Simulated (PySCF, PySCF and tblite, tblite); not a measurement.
# C₅H₆BrF₂+: a path driven as rotation about a bond, and NMR exchange

Aim: the barrier and rate of rotation about a bond in C₅H₆BrF₂+ (`C=C([CH+]C)C(F)(F)Br`), and what it does to NMR lines.

Computed with tblite 0.8.0 (tight binding) and PySCF 2.14.0 (DFT, with response routines of our own); each step states its level. Atoms count from 0 throughout.

## 1. The starting structure

14 atoms, charge 1, multiplicity 1; geometry from: force field or distance geometry start.

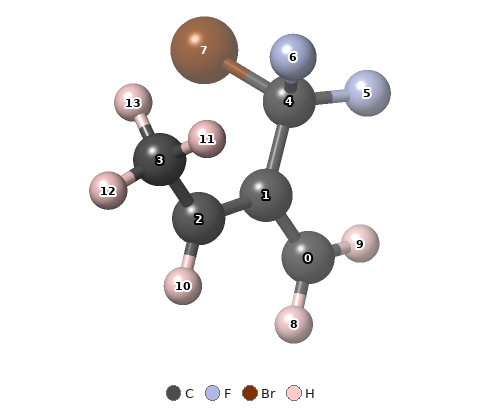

The starting geometry (carbon dark grey, fluorine light blue, bromine brown, hydrogen pink), atoms numbered.

## 2. GFN2-xTB relaxation, start minimum

Job settings and geometry (Å):

```
{"job": {"xc": "GFN2-xTB", "basis": "xTB", "kind": "relax"}, "charge": 1, "multiplicity": 1}
C     -1.688700     1.002100    -0.571800
C     -0.652400     0.219400    -0.279700
C      0.700400     0.753300    -0.464400
C      1.924400     0.139600     0.080000
C     -0.852300    -1.187100     0.300600
F     -2.124400    -1.357600     0.761200
F     -0.029700    -1.439100     1.343400
Br    -0.533500    -2.487400    -1.118400
H     -1.572400     2.008200    -0.959700
H     -2.723600     0.659900    -0.426400
H      0.791500     1.742700    -0.912000
H      1.921400     0.176700     1.183100
H      2.800700     0.677400    -0.258100
H      2.037900    -0.908600    -0.231800
```

Run with:

```bash
$ OMP_NUM_THREADS=1 python ens_run.py task.json out
```

The driver reads the study from task.json and runs its stages one after another.

Log:

```text
step      E/eV     max force
  0    -728.04763    2.619
  1    -728.17264    1.397
  2    -728.21525    0.584
  3    -728.24974    0.439
  4    -728.26434    0.330
  5    -728.27066    0.193
  6    -728.27436    0.143
  7    -728.27698    0.146
  8    -728.27857    0.104
  9    -728.28000    0.115
 10    -728.28137    0.107
 11    -728.28260    0.128
 12    -728.28371    0.096
 13    -728.28513    0.113
 14    -728.28743    0.161
 15    -728.29070    0.187
 16    -728.29397    0.216
 17    -728.29661    0.175
 18    -728.29891    0.129
 19    -728.30068    0.125
 20    -728.30217    0.095
 21    -728.30329    0.069
 22    -728.30419    0.101
 23    -728.30535    0.140
 24    -728.30706    0.158
 25    -728.30903    0.131
 26    -728.31077    0.118
 27    -728.31225    0.103
 28    -728.31371    0.122
 29    -728.31520    0.117
 30    -728.31663    0.115
 31    -728.31794    0.137
 32    -728.31918    0.122
 33    -728.32028    0.077
 34    -728.32108    0.074
 35    -728.32171    0.079
 36    -728.32246    0.092
 37    -728.32338    0.093
 38    -728.32427    0.066
 39    -728.32490    0.065
 40    -728.32527    0.046
 41    -728.32556    0.043
 42    -728.32586    0.036
 43    -728.32615    0.047
 44    -728.32648    0.056
 45    -728.32693    0.055
 46    -728.32750    0.065
 47    -728.32816    0.067
 48    -728.32891    0.093
 49    -728.32978    0.108
 50    -728.33072    0.094
 51    -728.33146    0.067
 52    -728.33185    0.047
 53    -728.33210    0.043
 54    -728.33240    0.048
 55    -728.33280    0.060
 56    -728.33324    0.058
 57    -728.33360    0.041
 58    -728.33386    0.041
 59    -728.33414    0.049
 60    -728.33446    0.042
 61    -728.33478    0.034
 62    -728.33497    0.021
 63    -728.33501    0.015
 64    -728.33505    0.013
 65    -728.33508    0.011
 66    -728.33510    0.008
 67    -728.33510    0.006
 68    -728.33511    0.005
 69    -728.33511    0.004
 70    -728.33511    0.005
 71    -728.33512    0.005
 72    -728.33512    0.004
 73    -728.33512    0.004
 74    -728.33512    0.005
 75    -728.33513    0.005
 76    -728.33513    0.004
 77    -728.33513    0.004
 78    -728.33513    0.003
```

The energy fell by 0.288 eV, and the atoms moved 0.23 Å (root mean square).

## 3. Relaxed scan, rotation

Job settings and geometry (Å):

```
{"job": {"xc": "GFN2-xTB", "basis": "xTB", "coordinate": [["t", [0, 1, 2, 3], 0.25], ["t", [0, 1, 2, 10], 0.25], ["t", [4, 1, 2, 3], 0.25], ["t", [4, 1, 2, 10], 0.25]], "kind": "drive"}, "charge": 1, "multiplicity": 1}
C     -1.709880     1.022369    -0.578541
C     -0.628623     0.291453    -0.203050
C      0.685699     0.800993    -0.355127
C      1.881664     0.108837    -0.027768
C     -0.830640    -1.098006     0.384211
F     -2.104319    -1.375039     0.595551
F     -0.176787    -1.239358     1.540188
Br    -0.106433    -2.504842    -0.887047
H     -1.600293     2.015101    -0.990013
H     -2.718684     0.645313    -0.475479
H      0.751096     1.794289    -0.790141
H      1.895745    -0.236246     1.018661
H      2.787851     0.661244    -0.260238
H      1.872927    -0.886579    -0.525384
```

Log:

```text
point  coordinate     E/eV
  0     15.000     -728.30476
  1     29.600     -728.21884
  2     44.300     -728.11272
  3     59.400     -727.97705
  4     74.800     -727.85883
  5     90.600     -727.81536
  6    106.300     -727.86708
  7    121.500     -727.96617
  8    136.300     -728.14133
  9    150.900     -728.20645
 10    165.600     -728.22866
 11    180.500     -728.28880
```

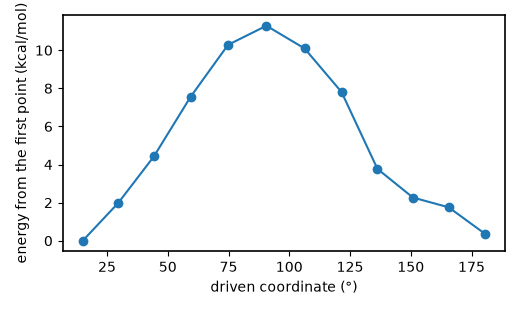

Energy along the scan.

## 4. Nudged elastic band, leg 1

Changed since step 3:

```diff
@@ -1,2 +1,2 @@
-{"job": {"xc": "GFN2-xTB", "basis": "xTB", "coordinate": [["t", [0, 1, 2, 3], 0.25], ["t", [0, 1, 2, 10], 0.25], ["t", [4, 1, 2, 3], 0.25], ["t", [4, 1, 2, 10], 0.25]], "kind": "drive"}, "charge": 1, "multiplicity": 1}
+{"job": {"xc": "GFN2-xTB", "basis": "xTB", "kind": "neb"}, "charge": 1, "multiplicity": 1}
 C     -1.709880     1.022369    -0.578541
```

Log:

```text
image   E - E0 / eV
  0       0.0000
  1       0.1995
  2       0.5196
  3       0.4013
  4       0.2044
  5       0.1084
  6       0.0452
```

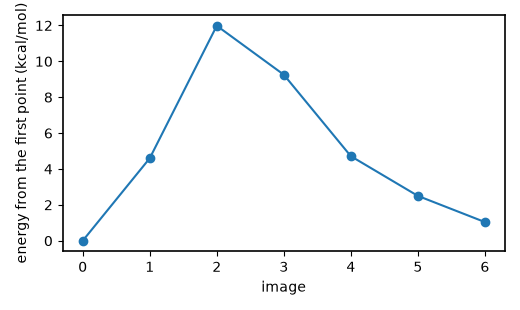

Energy along the band.

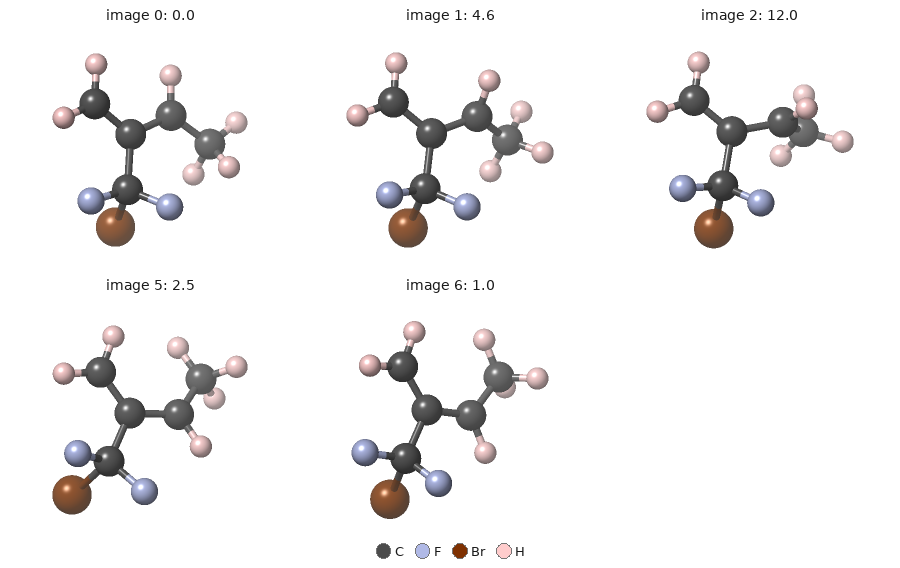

Images along the band, with energies in kcal/mol.

## 5. Saddle search, leg 1

Job settings and geometry (Å):

```
{"job": {"xc": "GFN2-xTB", "basis": "xTB", "kind": "saddle"}, "charge": 1, "multiplicity": 1}
C     -1.449348     0.855623    -0.821913
C     -0.618639     0.247806     0.012928
C      0.701634     0.658641     0.412220
C      1.892415     0.207798    -0.213055
C     -1.064304    -1.078672     0.682104
F     -2.378490    -1.167363     0.703231
F     -0.620151    -1.162564     1.931228
Br    -0.335459    -2.613823    -0.351638
H     -1.174795     1.771139    -1.317243
H     -2.427177     0.455964    -1.035094
H      0.770835     1.321286     1.275960
H      2.748520     0.154016     0.468289
H      2.188191     1.025262    -0.900920
H      1.766768    -0.675112    -0.846097
```

Log:

```text
step      E/eV     max force
  0    -727.81548   0.0287
  1    -727.81995   0.0942
  2    -727.81758   0.0255
  3    -727.81998   0.0392
  4    -727.82233   0.1211
  5    -727.82093   0.0270
  6    -727.82259   0.0289
  7    -727.82436   0.0446
  8    -727.82639   0.0505
  9    -727.82869   0.0497
 10    -727.83228   0.0628
 11    -727.83630   0.0566
 12    -727.84223   0.1092
 13    -727.83869   0.0452
 14    -727.84217   0.0552
 15    -727.84571   0.0617
 16    -727.84927   0.0537
 17    -727.85442   0.0755
 18    -727.85925   0.0931
 19    -727.86369   0.1012
 20    -727.86796   0.0979
 21    -727.87438   0.0798
 22    -727.88089   0.1351
 23    -727.88326   0.1762
 24    -727.87803   0.4156
 25    -727.88424   0.0314
 26    -727.88465   0.0157
 27    -727.88466   0.0014
lowest wavenumbers (cm-1): -155.3 53.5 164.4 186.8 226.8 262.0
```

Point group C1; 1 imaginary mode, 155i cm⁻¹, carried by H10, C3, C2, C0. Steps downhill from it reached both ends.

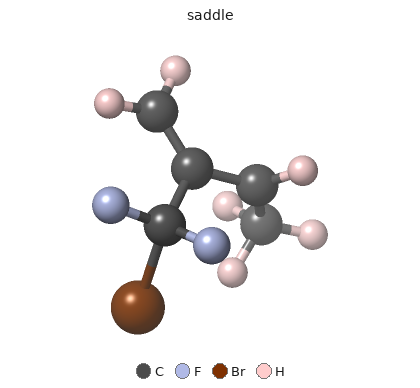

The saddle point.

## 6. Shieldings, start: CAM-B3LYP/pcSseg-1

Job settings and geometry (Å):

```
{"job": {"kind": "nmr", "xc": "CAM-B3LYP", "basis": "pcSseg-1", "pop": false}, "charge": 1, "multiplicity": 1}
C     -1.709880     1.022369    -0.578541
C     -0.628623     0.291453    -0.203050
C      0.685699     0.800993    -0.355127
C      1.881664     0.108837    -0.027768
C     -0.830640    -1.098006     0.384211
F     -2.104319    -1.375039     0.595551
F     -0.176787    -1.239358     1.540188
Br    -0.106433    -2.504842    -0.887047
H     -1.600293     2.015101    -0.990013
H     -2.718684     0.645313    -0.475479
H      0.751096     1.794289    -0.790141
H      1.895745    -0.236246     1.018661
H      2.787851     0.661244    -0.260238
H      1.872927    -0.886579    -0.525384
```

Log:

```text
coarse grid: 58664 points
cycle   1  E = -2967.0921389755  dE =  4.307e-01  |g| = 1.149e+00  |ddm| = 3.442e+00
cycle   2  E = -2966.9722982681  dE =  1.198e-01  |g| = 1.369e+00  |ddm| = 1.756e+00
cycle   3  E = -2967.2897972888  dE = -3.175e-01  |g| = 1.940e-01  |ddm| = 9.884e-01
cycle   4  E = -2967.2944757763  dE = -4.678e-03  |g| = 5.540e-02  |ddm| = 1.383e-01
cycle   5  E = -2967.2948713895  dE = -3.956e-04  |g| = 1.032e-02  |ddm| = 4.420e-02
cycle   6  E = -2967.2948962980  dE = -2.491e-05  |g| = 5.361e-03  |ddm| = 1.323e-02
cycle   7  E = -2967.2949030228  dE = -6.725e-06  |g| = 1.292e-03  |ddm| = 6.318e-03
final grid: 124560 points
cycle   8  E = -2967.2948970939  dE = -1.555e-07  |g| = 1.445e-03  |ddm| = 2.704e-03
cycle   9  E = -2967.2948968555  dE =  2.384e-07  |g| = 1.855e-03  |ddm| = 2.461e-03
cycle  10  E = -2967.2948975588  dE = -7.033e-07  |g| = 1.386e-04  |ddm| = 1.353e-03
cycle  11  E = -2967.2948975646  dE = -5.833e-09  |g| = 3.512e-05  |ddm| = 1.644e-04
cycle  12  E = -2967.2948975668  dE = -2.176e-09  |g| = 1.741e-05  |ddm| = 1.954e-04
cycle  13  E = -2967.2948975669  dE = -1.319e-10  |g| = 5.326e-06  |ddm| = 2.919e-05
converged SCF energy = -2967.2948975669

GIAO shielding tensors (ppm)
atom      isotropic    diamagn.    paramagn.     s11        s22        s33       span
  0 C      -21.751     249.255    -271.006   -129.162    -96.915    160.826    289.988
  1 C       21.008     266.375    -245.367    -72.698     -4.845    140.567    213.264
  2 C      -90.645     254.320    -344.966   -253.815   -164.677    146.556    400.371
  3 C      140.747     251.635    -110.888     99.232    145.473    177.534     78.302
  4 C       43.844     234.761    -190.917     14.742     56.871     59.921     45.179
  5 F      239.872     470.358    -230.486    169.072    260.082    290.460    121.388
  6 F      234.244     474.038    -239.794    159.707    242.770    300.256    140.549
  7 Br    1341.657    3123.058   -1781.401    374.777    726.258   2923.936   2549.160
  8 H       22.883      28.112      -5.229     18.346     23.498     26.805      8.458
  9 H       22.216      27.657      -5.441     15.757     21.666     29.225     13.468
 10 H       20.781      30.449      -9.668     14.206     21.295     26.842     12.636
 11 H       26.754      27.667      -0.913     21.159     28.158     30.944      9.785
 12 H       27.283      25.952       1.330     23.420     25.651     32.777      9.357
 13 H       25.246      27.155      -1.910     18.125     25.013     32.599     14.474
```

Run time: 1.8 min. Hardware: 1 thread of Intel Xeon at 2.50GHz, shared host; peak memory 1.1 GiB.

This run: HOMO -14.04 eV, LUMO -8.51 eV.

## 7. Shieldings, saddle of leg 1: CAM-B3LYP/pcSseg-1

Job settings and geometry (Å):

```
{"job": {"kind": "nmr", "xc": "CAM-B3LYP", "basis": "pcSseg-1", "pop": false}, "charge": 1, "multiplicity": 1}
C     -1.444601     0.996032    -0.720660
C     -0.609907     0.294579     0.033478
C      0.721688     0.678276     0.461656
C      1.869009     0.242272    -0.223220
C     -1.043880    -1.079674     0.577342
F     -2.309860    -1.321592     0.321365
F     -0.846963    -1.166841     1.886844
Br     0.036808    -2.555350    -0.280475
H     -1.171658     1.966792    -1.098441
H     -2.426137     0.630205    -0.974315
H      0.802001     1.237333     1.392828
H      2.818310     0.570825     0.191093
H      1.810023     0.391657    -1.312228
H      1.795168    -0.884516    -0.255267
```

Log:

```text
coarse grid: 58664 points
cycle   1  E = -2967.0314906151  dE =  5.188e-01  |g| = 1.198e+00  |ddm| = 3.394e+00
cycle   2  E = -2966.8426636027  dE =  1.888e-01  |g| = 1.518e+00  |ddm| = 1.846e+00
cycle   3  E = -2967.2539596943  dE = -4.113e-01  |g| = 2.080e-01  |ddm| = 1.118e+00
cycle   4  E = -2967.2596335576  dE = -5.674e-03  |g| = 6.613e-02  |ddm| = 1.658e-01
cycle   5  E = -2967.2602230498  dE = -5.895e-04  |g| = 1.559e-02  |ddm| = 5.306e-02
cycle   6  E = -2967.2602716625  dE = -4.861e-05  |g| = 5.944e-03  |ddm| = 1.539e-02
cycle   7  E = -2967.2602800383  dE = -8.376e-06  |g| = 1.296e-03  |ddm| = 7.414e-03
final grid: 124560 points
cycle   8  E = -2967.2602337646  dE = -5.582e-07  |g| = 1.140e-03  |ddm| = 3.002e-03
cycle   9  E = -2967.2602338088  dE = -4.421e-08  |g| = 1.373e-03  |ddm| = 1.932e-03
cycle  10  E = -2967.2602341207  dE = -3.119e-07  |g| = 1.485e-04  |ddm| = 8.871e-04
cycle  11  E = -2967.2602341333  dE = -1.255e-08  |g| = 7.216e-05  |ddm| = 2.615e-04
cycle  12  E = -2967.2602341411  dE = -7.824e-09  |g| = 1.940e-05  |ddm| = 3.699e-04
cycle  13  E = -2967.2602341415  dE = -3.665e-10  |g| = 7.944e-06  |ddm| = 6.501e-05
converged SCF energy = -2967.2602341415

GIAO shielding tensors (ppm)
atom      isotropic    diamagn.    paramagn.     s11        s22        s33       span
  0 C       53.888     247.989    -194.101    -39.357     18.328    182.693    222.049
  1 C       23.987     269.205    -245.218    -76.368     66.709     81.621    157.989
  2 C     -168.417     255.724    -424.140   -372.552   -286.099    153.401    525.952
  3 C      107.226     253.728    -146.502     35.596    118.852    167.232    131.636
  4 C       37.541     238.340    -200.799     19.802     32.035     60.787     40.985
  5 F      238.828     469.930    -231.102    167.507    264.608    284.368    116.861
  6 F      201.113     473.090    -271.977    143.994    221.812    237.533     93.540
  7 Br    1452.152    3122.995   -1670.843    346.194   1297.175   2713.087   2366.893
  8 H       25.782      28.903      -3.122     23.733     24.825     28.787      5.054
  9 H       24.833      28.407      -3.574     22.044     23.084     29.372      7.327
 10 H       18.311      28.633     -10.322      7.641     21.493     25.800     18.160
 11 H       26.078      26.355      -0.277     23.828     24.756     29.648      5.820
 12 H       25.893      27.637      -1.744     22.391     24.599     30.688      8.297
 13 H       23.381      26.298      -2.917     16.817     20.554     32.771     15.954
```

Wall time 1.8 min (1 thread of Intel Xeon at 2.50GHz, shared host); peak memory 1 GiB.

This run: HOMO -14.22 eV, LUMO -8.70 eV.

## 8. Shieldings, end: CAM-B3LYP/pcSseg-1

Job settings and geometry (Å):

```
{"job": {"kind": "nmr", "xc": "CAM-B3LYP", "basis": "pcSseg-1", "pop": false}, "charge": 1, "multiplicity": 1}
C     -1.145942     0.774642    -1.036686
C     -0.547398     0.006483    -0.090126
C      0.841532    -0.072750     0.152144
C      1.878640     0.656154    -0.505967
C     -1.388353    -0.918084     0.779771
F     -2.683947    -0.823213     0.550595
F     -1.172564    -0.720262     2.076407
Br    -0.776150    -2.793853     0.332698
H     -0.581918     1.367301    -1.739381
H     -2.222592     0.804487    -1.131258
H      1.153278    -0.744716     0.949146
H      2.468150     1.206084     0.244585
H      1.563977     1.319460    -1.305658
H      2.636995    -0.058279    -0.863160
```

Log:

```text
coarse grid: 58664 points
cycle   1  E = -2967.0946803465  dE =  4.334e-01  |g| = 1.145e+00  |ddm| = 3.440e+00
cycle   2  E = -2966.9773389459  dE =  1.173e-01  |g| = 1.356e+00  |ddm| = 1.732e+00
cycle   3  E = -2967.2894980283  dE = -3.122e-01  |g| = 1.953e-01  |ddm| = 9.988e-01
cycle   4  E = -2967.2942654075  dE = -4.767e-03  |g| = 5.407e-02  |ddm| = 1.392e-01
cycle   5  E = -2967.2946333470  dE = -3.679e-04  |g| = 9.995e-03  |ddm| = 4.071e-02
cycle   6  E = -2967.2946562170  dE = -2.287e-05  |g| = 5.350e-03  |ddm| = 1.278e-02
cycle   7  E = -2967.2946630237  dE = -6.807e-06  |g| = 1.192e-03  |ddm| = 6.264e-03
final grid: 124560 points
cycle   8  E = -2967.2946617671  dE = -1.889e-07  |g| = 1.411e-03  |ddm| = 2.860e-03
cycle   9  E = -2967.2946615179  dE =  2.491e-07  |g| = 1.813e-03  |ddm| = 2.601e-03
cycle  10  E = -2967.2946622420  dE = -7.241e-07  |g| = 1.412e-04  |ddm| = 1.434e-03
cycle  11  E = -2967.2946622494  dE = -7.467e-09  |g| = 4.822e-05  |ddm| = 1.840e-04
cycle  12  E = -2967.2946622531  dE = -3.674e-09  |g| = 1.903e-05  |ddm| = 2.649e-04
cycle  13  E = -2967.2946622533  dE = -1.619e-10  |g| = 6.475e-06  |ddm| = 3.564e-05
converged SCF energy = -2967.2946622533

GIAO shielding tensors (ppm)
atom      isotropic    diamagn.    paramagn.     s11        s22        s33       span
  0 C       -7.786     250.820    -258.606   -133.385    -68.163    178.191    311.575
  1 C       20.877     265.412    -244.535    -73.128     -0.350    136.108    209.236
  2 C      -84.718     255.943    -340.660   -250.214   -158.591    154.652    404.867
  3 C      146.496     250.155    -103.659     97.754    161.491    180.244     82.490
  4 C       41.774     237.572    -195.798     12.499     50.517     62.305     49.806
  5 F      252.406     469.507    -217.102    183.392    273.871    299.955    116.563
  6 F      230.220     473.275    -243.055    162.770    242.251    285.637    122.867
  7 Br    1138.106    3123.496   -1985.390    379.731    482.044   2552.544   2172.813
  8 H       22.243      29.505      -7.261     17.166     22.727     26.837      9.672
  9 H       22.505      27.795      -5.290     17.177     21.600     28.737     11.559
 10 H       20.218      30.226     -10.008      9.054     20.721     30.879     21.825
 11 H       27.321      25.377       1.944     23.722     25.037     33.204      9.482
 12 H       27.690      29.581      -1.891     23.379     27.827     31.865      8.486
 13 H       27.362      25.243       2.119     24.069     25.238     32.779      8.710
```

It took 1.8 min on 1 thread of Intel Xeon at 2.50GHz, shared host; peak memory 1 GiB.

In short: HOMO -13.95 eV, LUMO -8.57 eV.

## 9. Barriers, rates and exchange

Job settings and geometry (Å):

```
{"job": {"smiles": "C=C([CH+]C)C(F)(F)Br", "charge": 1, "mult": 1, "motion": "rotation", "what": "allyl or dienyl ion", "atoms": [1, 2], "drives": [{"terms": [["t", [0, 1, 2, 3], 0.25], ["t", [0, 1, 2, 10], 0.25], ["t", [4, 1, 2, 3], 0.25], ["t", [4, 1, 2, 10], 0.25]], "by": 180, "n": 12}], "study": "path", "level": {"kind": "nmr", "xc": "CAM-B3LYP", "basis": "pcSseg-1"}, "fields": [60, 360, 600], "first": 2, "seed": 213, "kind": "path"}, "charge": 1, "multiplicity": 1}
C     -1.709880     1.022369    -0.578541
C     -0.628623     0.291453    -0.203050
C      0.685699     0.800993    -0.355127
C      1.881664     0.108837    -0.027768
C     -0.830640    -1.098006     0.384211
F     -2.104319    -1.375039     0.595551
F     -0.176787    -1.239358     1.540188
Br    -0.106433    -2.504842    -0.887047
H     -1.600293     2.015101    -0.990013
H     -2.718684     0.645313    -0.475479
H      0.751096     1.794289    -0.790141
H      1.895745    -0.236246     1.018661
H      2.787851     0.661244    -0.260238
H      1.872927    -0.886579    -0.525384
```

Log:

```text
stationary points (kcal/mol above the start)
  n  kind          group   xTB      DFT    lowest mode
  0  minimum      C1       0.00     0.00      67.9
  1  saddle       C1      10.39    21.72    -155.3
  2  minimum      C1       1.04     0.46      32.9

GFN2-xTB energies: T/K, barrier G, reaction G (kcal/mol), k forward, k back (1/s)
 150.00     9.65     0.88     0.0269      0.523
 200.00     9.71     0.80        101        760
 250.00     9.79     0.72   1.43e+04   6.16e+04
 298.15     9.88     0.65   3.55e+05   1.07e+06
 350.00     9.99     0.58   4.22e+06   9.78e+06
 400.00    10.10     0.52   2.51e+07   4.84e+07
 500.00    10.36     0.41   3.09e+08   4.65e+08

CAM-B3LYP/pcSseg-1 + D3(BJ) energies: T/K, barrier G, reaction G (kcal/mol), k forward, k back (1/s)
 150.00    20.98     0.31   8.33e-19   2.32e-18
 200.00    21.05     0.22   4.19e-11   7.36e-11
 250.00    21.12     0.15   1.78e-06   2.39e-06
 298.15    21.21     0.08    0.00175      0.002
 350.00    21.32     0.01      0.355      0.358
 400.00    21.44    -0.06       16.2       15.1
 500.00    21.69    -0.17   3.44e+03   2.89e+03
```

Barriers by level (kcal/mol; entropies in cal/(mol K)). Zero-point and thermal terms come from xTB in every row. ΔG‡ leaves symmetry out; the rate counts one path; effective ΔG‡, where given, is the barrier that would give that rate by Eyring's equation alone:

| level | ΔE‡ | with zero-point | ΔH‡ | ΔS‡ | ΔG‡ (298 K) | ΔE of reaction | k at 298 K (1/s) | effective ΔG‡ |
| --- | --- | --- | --- | --- | --- | --- | --- | --- |
| GFN2-xTB | 10.39 | 9.59 | 9.28 | -2.0 | 9.88 | 1.04 | 3.6e+05 | 9.88 |
| CAM-B3LYP/pcSseg-1 + D3(BJ) | 21.72 | 20.92 | 20.61 | -2.0 | 21.21 | 0.46 | 0.0018 | 21.21 |

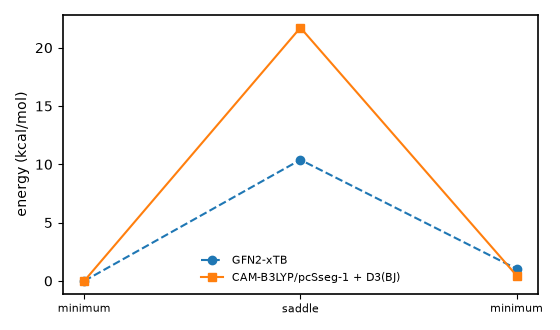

The xTB stationary points, at both levels.

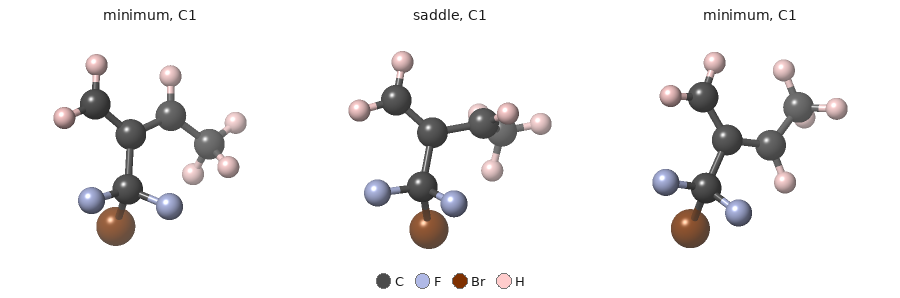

The stationary points in order.

Sites that the driver pairs across this motion, and where their lines would merge (no couplings; faster rotations or exchange between molecules can average them sooner):

| nucleus | sites: shielding (ppm) | proton frequency (MHz) | spread (Hz) | coalescence (K) | lines at 298 K |
| --- | --- | --- | --- | --- | --- |
| $^{19}$F | F5: 239.9; F5 (end): 252.4 | 600 | 7079 | 536 | – |
| $^{19}$F | F6: 234.2; F6 (end): 230.2 | 600 | 2273 | 507 | – |
| $^{13}$C | C0: -21.8; C0 (end): -7.8 | 600 | 2107 | 505 | – |
| $^{13}$C | C2: -90.6; C2 (end): -84.7 | 600 | 894 | 486 | – |
| $^{13}$C | C3: 140.7; C3 (end): 146.5 | 600 | 868 | 485 | – |
| $^{1}$H | H11, H12, H13: 26.43; H11, H12, H13 (end): 27.46 | 600 | 618 | 478 | – |
| $^{1}$H | H8: 22.88; H8 (end): 22.24 | 600 | 384 | 468 | – |
| $^{1}$H | H10: 20.78; H10 (end): 20.22 | 600 | 338 | 465 | – |

Rows that set an atom against itself at the end compare its shielding in the two forms.

(Continued in part 2 of 2.)
